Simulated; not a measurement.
# SiH₅: molecular dynamics (part 1 of 4)

- system: SiH₅, multiplicity 2
- method: UKS PBE0/def2-SVP

It belongs to a series of runs on one base structure; here: dynamics from the highest image of the converged band. Figures and captions count atoms from 1; the log counts them from 0 in places.

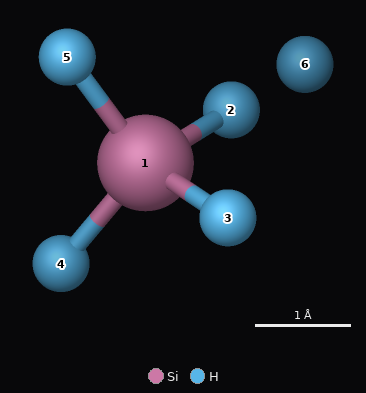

Fig. 1: The starting structure (ball-and-stick view, seen at a tilt; atoms are numbered from 1 in the order of the input). Bond lengths as drawn: H–Si 1.49 to 1.56 Å.

The input
```yaml
crystal:
  periodic: [false, false, false]
  atoms:
    - { symbol: Si, position_ang: [0.000283, 0.0, -0.011293] }
    - { symbol: H, position_ang: [9.8e-05, 0.0, 1.544106] }
    - { symbol: H, position_ang: [1.412707, 0.0, -0.495771] }
    - { symbol: H, position_ang: [-0.705846, 1.223149, -0.496041] }
    - { symbol: H, position_ang: [-0.705846, -1.223149, -0.496041] }
    - { symbol: H, position_ang: [6.0e-06, 0.0, 2.876441] }
magnetization:
  spin_polarized: true
  initial_magnetization: 1
basis:
  gaussian: { orbitals: def2-SVP }
hamiltonian:
  xc: pbe0
md:
  timestep: 0.5
  n_steps: 200
  ensemble: nve
  temperature: 300.0
  initial_velocities: maxwell_boltzmann
  seed: 5585
```

Run as:
```bash
dft run input.yaml --threads 1 --pin off --max-ram 2048MiB --backend cpu --events-out ev --progress --plain --runs-dir out
```

Output
```
Engine: dft, aarch64-unknown-linux-gnu
Functional definition: PBE0
  parameter a = 0.25
  parameter kappa = 0.804
  parameter beta = 0.06672455060314922
  exchange = (1 - a)*pbe_x(kappa = kappa, mu = beta*pi^2/3) + a*exact_x
  correlation = pbe_c(beta = beta)
451 factors; integrals over basis functions are off by at most 1.5e-4 eV
mean field evaluation 1: about -7949.5104 eV, gradient 4.6e0 eV
mean field evaluation 2: about -7949.7592 eV, gradient 1.4e0 eV
mean field evaluation 4: about -7949.7924 eV, gradient 1.9e-1 eV
mean field evaluation 8: about -7949.7941 eV, gradient 9.8e-3 eV
mean field -7949.79411804 eV, -292.1495452738 hartree, gradient 2.1e-5 eV, S^2 0.755157; 0 other end points of the search recorded, 0 dependent functions left out
the calculation of the forces begins
reference -7949.79414398 eV, -292.1495462274 hartree; 10, 9 occupied and 33, 34 virtual orbitals, 451 factors
md step     0: t =     0.00 fs  T =   300.0 K  F+E_penalty+E_count = -7949.79411804 eV  E_kin = 0.155112 eV  conserved = -7949.63900604 eV  (24 SCF iters)
these checks for a lower state are left out or cut short: starts, cluster_reference, orbital_swaps, neighbouring_geometries, increment
451 factors; integrals over basis functions are off by at most 1.6e-4 eV
mean field evaluation 16: about -7949.7891 eV, gradient 3.7e-1 eV
mean field -7949.79090055 eV, -292.1494270333 hartree, gradient 6.8e-6 eV, S^2 0.754978; 0 other end points of the search recorded, 0 dependent functions left out
the calculation of the forces begins
reference -7949.79092652 eV, -292.1494279876 hartree; 10, 9 occupied and 33, 34 virtual orbitals, 451 factors
md step     1: t =     0.50 fs  T =   293.8 K  F+E_penalty+E_count = -7949.79090055 eV  E_kin = 0.151915 eV  conserved = -7949.63898528 eV  (22 SCF iters)
[... from here on the SCF iterations and repeated set-up lines of each step are left out, up to the last step ...]
md step     2: t =     1.00 fs  T =   276.0 K  F+E_penalty+E_count = -7949.78161466 eV  E_kin = 0.142712 eV  conserved = -7949.63890306 eV  (22 SCF iters)
md step     3: t =     1.50 fs  T =   249.2 K  F+E_penalty+E_count = -7949.76760978 eV  E_kin = 0.128841 eV  conserved = -7949.63876877 eV  (21 SCF iters)
md step     4: t =     2.00 fs  T =   217.5 K  F+E_penalty+E_count = -7949.75104152 eV  E_kin = 0.112436 eV  conserved = -7949.63860520 eV  (21 SCF iters)
md step     5: t =     2.50 fs  T =   185.8 K  F+E_penalty+E_count = -7949.73451213 eV  E_kin = 0.096068 eV  conserved = -7949.63844374 eV  (21 SCF iters)
md step     6: t =     3.00 fs  T =   159.1 K  F+E_penalty+E_count = -7949.72057173 eV  E_kin = 0.082253 eV  conserved = -7949.63831901 eV  (21 SCF iters)
md step     7: t =     3.50 fs  T =   141.0 K  F+E_penalty+E_count = -7949.71118282 eV  E_kin = 0.072925 eV  conserved = -7949.63825826 eV  (21 SCF iters)
md step     8: t =     4.00 fs  T =   133.5 K  F+E_penalty+E_count = -7949.70729963 eV  E_kin = 0.069027 eV  conserved = -7949.63827284 eV  (21 SCF iters)
md step     9: t =     4.50 fs  T =   136.0 K  F+E_penalty+E_count = -7949.70869258 eV  E_kin = 0.070338 eV  conserved = -7949.63835465 eV  (21 SCF iters)
md step    10: t =     5.00 fs  T =   146.2 K  F+E_penalty+E_count = -7949.71407109 eV  E_kin = 0.075592 eV  conserved = -7949.63847957 eV  (21 SCF iters)
md step    11: t =     5.50 fs  T =   160.2 K  F+E_penalty+E_count = -7949.72145359 eV  E_kin = 0.082837 eV  conserved = -7949.63861609 eV  (21 SCF iters)
md step    12: t =     6.00 fs  T =   173.9 K  F+E_penalty+E_count = -7949.72865626 eV  E_kin = 0.089921 eV  conserved = -7949.63873479 eV  (21 SCF iters)
md step    13: t =     6.50 fs  T =   183.6 K  F+E_penalty+E_count = -7949.73375675 eV  E_kin = 0.094942 eV  conserved = -7949.63881490 eV  (21 SCF iters)
md step    14: t =     7.00 fs  T =   186.8 K  F+E_penalty+E_count = -7949.73543048 eV  E_kin = 0.096585 eV  conserved = -7949.63884579 eV  (21 SCF iters)
md step    15: t =     7.50 fs  T =   182.4 K  F+E_penalty+E_count = -7949.73312577 eV  E_kin = 0.094298 eV  conserved = -7949.63882742 eV  (21 SCF iters)
md step    16: t =     8.00 fs  T =   170.8 K  F+E_penalty+E_count = -7949.72708654 eV  E_kin = 0.088321 eV  conserved = -7949.63876563 eV  (21 SCF iters)
md step    17: t =     8.50 fs  T =   153.9 K  F+E_penalty+E_count = -7949.71826593 eV  E_kin = 0.079596 eV  conserved = -7949.63867007 eV  (21 SCF iters)
md step    18: t =     9.00 fs  T =   134.6 K  F+E_penalty+E_count = -7949.70816362 eV  E_kin = 0.069609 eV  conserved = -7949.63855445 eV  (21 SCF iters)
md step    19: t =     9.50 fs  T =   116.4 K  F+E_penalty+E_count = -7949.69860443 eV  E_kin = 0.060169 eV  conserved = -7949.63843557 eV  (21 SCF iters)
md step    20: t =    10.00 fs  T =   102.8 K  F+E_penalty+E_count = -7949.69147258 eV  E_kin = 0.053141 eV  conserved = -7949.63833112 eV  (21 SCF iters)
md step    21: t =    10.50 fs  T =    97.0 K  F+E_penalty+E_count = -7949.68842347 eV  E_kin = 0.050165 eV  conserved = -7949.63825859 eV  (21 SCF iters)
md step    22: t =    11.00 fs  T =   101.3 K  F+E_penalty+E_count = -7949.69060480 eV  E_kin = 0.052373 eV  conserved = -7949.63823195 eV  (22 SCF iters)
md step    23: t =    11.50 fs  T =   116.4 K  F+E_penalty+E_count = -7949.69843703 eV  E_kin = 0.060179 eV  conserved = -7949.63825809 eV  (21 SCF iters)
md step    24: t =    12.00 fs  T =   141.5 K  F+E_penalty+E_count = -7949.71150502 eV  E_kin = 0.073170 eV  conserved = -7949.63833519 eV  (21 SCF iters)
md step    25: t =    12.50 fs  T =   174.3 K  F+E_penalty+E_count = -7949.72859024 eV  E_kin = 0.090138 eV  conserved = -7949.63845229 eV  (21 SCF iters)
md step    26: t =    13.00 fs  T =   211.3 K  F+E_penalty+E_count = -7949.74784474 eV  E_kin = 0.109253 eV  conserved = -7949.63859164 eV  (21 SCF iters)
md step    27: t =    13.50 fs  T =   248.2 K  F+E_penalty+E_count = -7949.76707237 eV  E_kin = 0.128340 eV  conserved = -7949.63873200 eV  (21 SCF iters)
md step    28: t =    14.00 fs  T =   280.9 K  F+E_penalty+E_count = -7949.78406610 eV  E_kin = 0.145214 eV  conserved = -7949.63885230 eV  (21 SCF iters)
md step    29: t =    14.50 fs  T =   305.6 K  F+E_penalty+E_count = -7949.79694577 eV  E_kin = 0.158012 eV  conserved = -7949.63893353 eV  (21 SCF iters)
md step    30: t =    15.00 fs  T =   320.1 K  F+E_penalty+E_count = -7949.80445571 eV  E_kin = 0.165493 eV  conserved = -7949.63896253 eV  (21 SCF iters)
md step    31: t =    15.50 fs  T =   323.5 K  F+E_penalty+E_count = -7949.80617967 eV  E_kin = 0.167247 eV  conserved = -7949.63893260 eV  (21 SCF iters)
md step    32: t =    16.00 fs  T =   316.8 K  F+E_penalty+E_count = -7949.80264306 eV  E_kin = 0.163798 eV  conserved = -7949.63884508 eV  (21 SCF iters)
md step    33: t =    16.50 fs  T =   302.8 K  F+E_penalty+E_count = -7949.79526948 eV  E_kin = 0.156556 eV  conserved = -7949.63871397 eV  (21 SCF iters)
md step    34: t =    17.00 fs  T =   285.5 K  F+E_penalty+E_count = -7949.78615702 eV  E_kin = 0.147593 eV  conserved = -7949.63856379 eV  (21 SCF iters)
md step    35: t =    17.50 fs  T =   269.3 K  F+E_penalty+E_count = -7949.77768774 eV  E_kin = 0.139261 eV  conserved = -7949.63842649 eV  (21 SCF iters)
md step    36: t =    18.00 fs  T =   258.6 K  F+E_penalty+E_count = -7949.77202738 eV  E_kin = 0.133694 eV  conserved = -7949.63833354 eV  (21 SCF iters)
md step    37: t =    18.50 fs  T =   255.9 K  F+E_penalty+E_count = -7949.77063638 eV  E_kin = 0.132329 eV  conserved = -7949.63830721 eV  (21 SCF iters)
md step    38: t =    19.00 fs  T =   262.2 K  F+E_penalty+E_count = -7949.77393213 eV  E_kin = 0.135580 eV  conserved = -7949.63835211 eV  (21 SCF iters)
md step    39: t =    19.50 fs  T =   276.1 K  F+E_penalty+E_count = -7949.78121454 eV  E_kin = 0.142760 eV  conserved = -7949.63845462 eV  (21 SCF iters)
md step    40: t =    20.00 fs  T =   294.5 K  F+E_penalty+E_count = -7949.79087303 eV  E_kin = 0.152285 eV  conserved = -7949.63858811 eV  (21 SCF iters)
md step    41: t =    20.50 fs  T =   313.5 K  F+E_penalty+E_count = -7949.80079799 eV  E_kin = 0.162077 eV  conserved = -7949.63872112 eV  (21 SCF iters)
md step    42: t =    21.00 fs  T =   328.9 K  F+E_penalty+E_count = -7949.80886440 eV  E_kin = 0.170037 eV  conserved = -7949.63882732 eV  (21 SCF iters)
md step    43: t =    21.50 fs  T =   337.4 K  F+E_penalty+E_count = -7949.81335158 eV  E_kin = 0.174462 eV  conserved = -7949.63888952 eV  (22 SCF iters)
md step    44: t =    22.00 fs  T =   337.2 K  F+E_penalty+E_count = -7949.81322212 eV  E_kin = 0.174321 eV  conserved = -7949.63890076 eV  (21 SCF iters)
md step    45: t =    22.50 fs  T =   327.6 K  F+E_penalty+E_count = -7949.80824164 eV  E_kin = 0.169378 eV  conserved = -7949.63886389 eV  (21 SCF iters)
md step    46: t =    23.00 fs  T =   309.8 K  F+E_penalty+E_count = -7949.79895804 eV  E_kin = 0.160173 eV  conserved = -7949.63878532 eV  (21 SCF iters)
md step    47: t =    23.50 fs  T =   286.1 K  F+E_penalty+E_count = -7949.78659068 eV  E_kin = 0.147914 eV  conserved = -7949.63867681 eV  (21 SCF iters)
md step    48: t =    24.00 fs  T =   259.7 K  F+E_penalty+E_count = -7949.77284716 eV  E_kin = 0.134295 eV  conserved = -7949.63855228 eV  (21 SCF iters)
md step    49: t =    24.50 fs  T =   234.5 K  F+E_penalty+E_count = -7949.75969534 eV  E_kin = 0.121267 eV  conserved = -7949.63842854 eV  (21 SCF iters)
md step    50: t =    25.00 fs  T =   214.2 K  F+E_penalty+E_count = -7949.74909680 eV  E_kin = 0.110774 eV  conserved = -7949.63832279 eV  (21 SCF iters)
md step    51: t =    25.50 fs  T =   202.1 K  F+E_penalty+E_count = -7949.74272731 eV  E_kin = 0.104476 eV  conserved = -7949.63825150 eV  (21 SCF iters)
md step    52: t =    26.00 fs  T =   200.2 K  F+E_penalty+E_count = -7949.74171547 eV  E_kin = 0.103489 eV  conserved = -7949.63822688 eV  (20 SCF iters)
md step    53: t =    26.50 fs  T =   209.3 K  F+E_penalty+E_count = -7949.74644861 eV  E_kin = 0.108194 eV  conserved = -7949.63825434 eV  (20 SCF iters)
md step    54: t =    27.00 fs  T =   228.5 K  F+E_penalty+E_count = -7949.75648937 eV  E_kin = 0.118159 eV  conserved = -7949.63833077 eV  (20 SCF iters)
md step    55: t =    27.50 fs  T =   255.7 K  F+E_penalty+E_count = -7949.77062778 eV  E_kin = 0.132183 eV  conserved = -7949.63844470 eV  (21 SCF iters)
md step    56: t =    28.00 fs  T =   287.2 K  F+E_penalty+E_count = -7949.78706424 eV  E_kin = 0.148486 eV  conserved = -7949.63857865 eV  (21 SCF iters)
md step    57: t =    28.50 fs  T =   319.1 K  F+E_penalty+E_count = -7949.80368902 eV  E_kin = 0.164977 eV  conserved = -7949.63871174 eV  (21 SCF iters)
md step    58: t =    29.00 fs  T =   347.3 K  F+E_penalty+E_count = -7949.81841200 eV  E_kin = 0.179589 eV  conserved = -7949.63882344 eV  (21 SCF iters)
md step    59: t =    29.50 fs  T =   368.6 K  F+E_penalty+E_count = -7949.82949062 eV  E_kin = 0.190595 eV  conserved = -7949.63889549 eV  (21 SCF iters)
md step    60: t =    30.00 fs  T =   380.8 K  F+E_penalty+E_count = -7949.83581718 eV  E_kin = 0.196902 eV  conserved = -7949.63891550 eV  (21 SCF iters)
md step    61: t =    30.50 fs  T =   383.4 K  F+E_penalty+E_count = -7949.83712172 eV  E_kin = 0.198244 eV  conserved = -7949.63887765 eV  (21 SCF iters)
md step    62: t =    31.00 fs  T =   377.7 K  F+E_penalty+E_count = -7949.83405684 eV  E_kin = 0.195272 eV  conserved = -7949.63878510 eV  (21 SCF iters)
md step    63: t =    31.50 fs  T =   366.5 K  F+E_penalty+E_count = -7949.82812695 eV  E_kin = 0.189473 eV  conserved = -7949.63865389 eV  (21 SCF iters)
md step    64: t =    32.00 fs  T =   353.8 K  F+E_penalty+E_count = -7949.82143206 eV  E_kin = 0.182922 eV  conserved = -7949.63851039 eV  (21 SCF iters)
md step    65: t =    32.50 fs  T =   344.0 K  F+E_penalty+E_count = -7949.81624860 eV  E_kin = 0.177861 eV  conserved = -7949.63838719 eV  (23 SCF iters)
md step    66: t =    33.00 fs  T =   340.8 K  F+E_penalty+E_count = -7949.81451956 eV  E_kin = 0.176205 eV  conserved = -7949.63831441 eV  (21 SCF iters)
md step    67: t =    33.50 fs  T =   346.3 K  F+E_penalty+E_count = -7949.81738581 eV  E_kin = 0.179075 eV  conserved = -7949.63831107 eV  (21 SCF iters)
md step    68: t =    34.00 fs  T =   360.7 K  F+E_penalty+E_count = -7949.82489789 eV  E_kin = 0.186520 eV  conserved = -7949.63837761 eV  (20 SCF iters)
md step    69: t =    34.50 fs  T =   382.0 K  F+E_penalty+E_count = -7949.83600616 eV  E_kin = 0.197509 eV  conserved = -7949.63849702 eV  (20 SCF iters)
md step    70: t =    35.00 fs  T =   406.5 K  F+E_penalty+E_count = -7949.84882333 eV  E_kin = 0.210183 eV  conserved = -7949.63864023 eV  (20 SCF iters)
md step    71: t =    35.50 fs  T =   429.9 K  F+E_penalty+E_count = -7949.86106889 eV  E_kin = 0.222292 eV  conserved = -7949.63877654 eV  (19 SCF iters)
md step    72: t =    36.00 fs  T =   448.1 K  F+E_penalty+E_count = -7949.87055370 eV  E_kin = 0.231670 eV  conserved = -7949.63888363 eV  (19 SCF iters)
md step    73: t =    36.50 fs  T =   457.7 K  F+E_penalty+E_count = -7949.87556817 eV  E_kin = 0.236627 eV  conserved = -7949.63894131 eV  (20 SCF iters)
md step    74: t =    37.00 fs  T =   456.8 K  F+E_penalty+E_count = -7949.87514570 eV  E_kin = 0.236199 eV  conserved = -7949.63894672 eV  (20 SCF iters)
md step    75: t =    37.50 fs  T =   445.3 K  F+E_penalty+E_count = -7949.86914658 eV  E_kin = 0.230243 eV  conserved = -7949.63890371 eV  (20 SCF iters)
md step    76: t =    38.00 fs  T =   424.3 K  F+E_penalty+E_count = -7949.85822248 eV  E_kin = 0.219403 eV  conserved = -7949.63881912 eV  (21 SCF iters)
md step    77: t =    38.50 fs  T =   396.5 K  F+E_penalty+E_count = -7949.84369595 eV  E_kin = 0.204991 eV  conserved = -7949.63870500 eV  (20 SCF iters)
md step    78: t =    39.00 fs  T =   365.1 K  F+E_penalty+E_count = -7949.82736974 eV  E_kin = 0.188794 eV  conserved = -7949.63857578 eV  (20 SCF iters)
md step    79: t =    39.50 fs  T =   334.3 K  F+E_penalty+E_count = -7949.81128912 eV  E_kin = 0.172840 eV  conserved = -7949.63844905 eV  (20 SCF iters)
md step    80: t =    40.00 fs  T =   307.8 K  F+E_penalty+E_count = -7949.79746333 eV  E_kin = 0.159121 eV  conserved = -7949.63834277 eV  (20 SCF iters)
md step    81: t =    40.50 fs  T =   288.8 K  F+E_penalty+E_count = -7949.78757532 eV  E_kin = 0.149302 eV  conserved = -7949.63827368 eV  (20 SCF iters)
md step    82: t =    41.00 fs  T =   279.4 K  F+E_penalty+E_count = -7949.78271731 eV  E_kin = 0.144464 eV  conserved = -7949.63825350 eV  (19 SCF iters)
md step    83: t =    41.50 fs  T =   280.3 K  F+E_penalty+E_count = -7949.78320630 eV  E_kin = 0.144920 eV  conserved = -7949.63828626 eV  (17 SCF iters)
md step    84: t =    42.00 fs  T =   290.4 K  F+E_penalty+E_count = -7949.78852419 eV  E_kin = 0.150158 eV  conserved = -7949.63836666 eV  (21 SCF iters)
md step    85: t =    42.50 fs  T =   307.4 K  F+E_penalty+E_count = -7949.79740298 eV  E_kin = 0.158922 eV  conserved = -7949.63848091 eV  (21 SCF iters)
md step    86: t =    43.00 fs  T =   327.7 K  F+E_penalty+E_count = -7949.80804217 eV  E_kin = 0.169432 eV  conserved = -7949.63860999 eV  (21 SCF iters)
md step    87: t =    43.50 fs  T =   347.5 K  F+E_penalty+E_count = -7949.81841478 eV  E_kin = 0.179683 eV  conserved = -7949.63873206 eV  (20 SCF iters)
md step    88: t =    44.00 fs  T =   363.2 K  F+E_penalty+E_count = -7949.82661060 eV  E_kin = 0.187784 eV  conserved = -7949.63882679 eV  (23 SCF iters)
md step    89: t =    44.50 fs  T =   371.9 K  F+E_penalty+E_count = -7949.83116131 eV  E_kin = 0.192284 eV  conserved = -7949.63887695 eV  (20 SCF iters)
md step    90: t =    45.00 fs  T =   372.2 K  F+E_penalty+E_count = -7949.83130919 eV  E_kin = 0.192437 eV  conserved = -7949.63887236 eV  (20 SCF iters)
md step    91: t =    45.50 fs  T =   364.3 K  F+E_penalty+E_count = -7949.82717537 eV  E_kin = 0.188365 eV  conserved = -7949.63881023 eV  (20 SCF iters)
md step    92: t =    46.00 fs  T =   350.3 K  F+E_penalty+E_count = -7949.81979542 eV  E_kin = 0.181098 eV  conserved = -7949.63869749 eV  (20 SCF iters)
md step    93: t =    46.50 fs  T =   333.5 K  F+E_penalty+E_count = -7949.81098821 eV  E_kin = 0.172434 eV  conserved = -7949.63855423 eV  (20 SCF iters)
md step    94: t =    47.00 fs  T =   318.4 K  F+E_penalty+E_count = -7949.80303725 eV  E_kin = 0.164627 eV  conserved = -7949.63840999 eV  (20 SCF iters)
md step    95: t =    47.50 fs  T =   309.3 K  F+E_penalty+E_count = -7949.79822410 eV  E_kin = 0.159926 eV  conserved = -7949.63829843 eV  (21 SCF iters)
md step    96: t =    48.00 fs  T =   309.6 K  F+E_penalty+E_count = -7949.79830541 eV  E_kin = 0.160058 eV  conserved = -7949.63824786 eV  (19 SCF iters)
md step    97: t =    48.50 fs  T =   320.7 K  F+E_penalty+E_count = -7949.80407586 eV  E_kin = 0.165804 eV  conserved = -7949.63827189 eV  (19 SCF iters)
md step    98: t =    49.00 fs  T =   341.9 K  F+E_penalty+E_count = -7949.81515611 eV  E_kin = 0.176790 eV  conserved = -7949.63836575 eV  (20 SCF iters)
md step    99: t =    49.50 fs  T =   370.5 K  F+E_penalty+E_count = -7949.83007198 eV  E_kin = 0.191565 eV  conserved = -7949.63850653 eV  (20 SCF iters)
md step   100: t =    50.00 fs  T =   402.2 K  F+E_penalty+E_count = -7949.84659977 eV  E_kin = 0.207937 eV  conserved = -7949.63866275 eV  (20 SCF iters)
md step   101: t =    50.50 fs  T =   432.2 K  F+E_penalty+E_count = -7949.86225383 eV  E_kin = 0.223450 eV  conserved = -7949.63880334 eV  (20 SCF iters)
md step   102: t =    51.00 fs  T =   456.2 K  F+E_penalty+E_count = -7949.87477360 eV  E_kin = 0.235868 eV  conserved = -7949.63890515 eV  (20 SCF iters)
md step   103: t =    51.50 fs  T =   471.0 K  F+E_penalty+E_count = -7949.88249516 eV  E_kin = 0.243539 eV  conserved = -7949.63895572 eV  (20 SCF iters)
md step   104: t =    52.00 fs  T =   475.0 K  F+E_penalty+E_count = -7949.88455765 eV  E_kin = 0.245605 eV  conserved = -7949.63895240 eV  (20 SCF iters)
md step   105: t =    52.50 fs  T =   468.1 K  F+E_penalty+E_count = -7949.88095347 eV  E_kin = 0.242052 eV  conserved = -7949.63890154 eV  (20 SCF iters)
md step   106: t =    53.00 fs  T =   451.9 K  F+E_penalty+E_count = -7949.87245105 eV  E_kin = 0.233639 eV  conserved = -7949.63881207 eV  (20 SCF iters)
md step   107: t =    53.50 fs  T =   428.9 K  F+E_penalty+E_count = -7949.86044083 eV  E_kin = 0.221743 eV  conserved = -7949.63869757 eV  (20 SCF iters)
md step   108: t =    54.00 fs  T =   402.6 K  F+E_penalty+E_count = -7949.84671897 eV  E_kin = 0.208145 eV  conserved = -7949.63857421 eV  (20 SCF iters)
md step   109: t =    54.50 fs  T =   376.7 K  F+E_penalty+E_count = -7949.83323096 eV  E_kin = 0.194772 eV  conserved = -7949.63845919 eV  (21 SCF iters)
md step   110: t =    55.00 fs  T =   354.8 K  F+E_penalty+E_count = -7949.82179380 eV  E_kin = 0.183424 eV  conserved = -7949.63836952 eV  (21 SCF iters)
```

The PBE0/def2-SVP dynamics run behind this (6 atoms in its input) took 3.4 min (wall time) on one thread of Arm Neoverse V1, with a peak memory of 0.092 GiB. The host was shared, and the program was a development build.
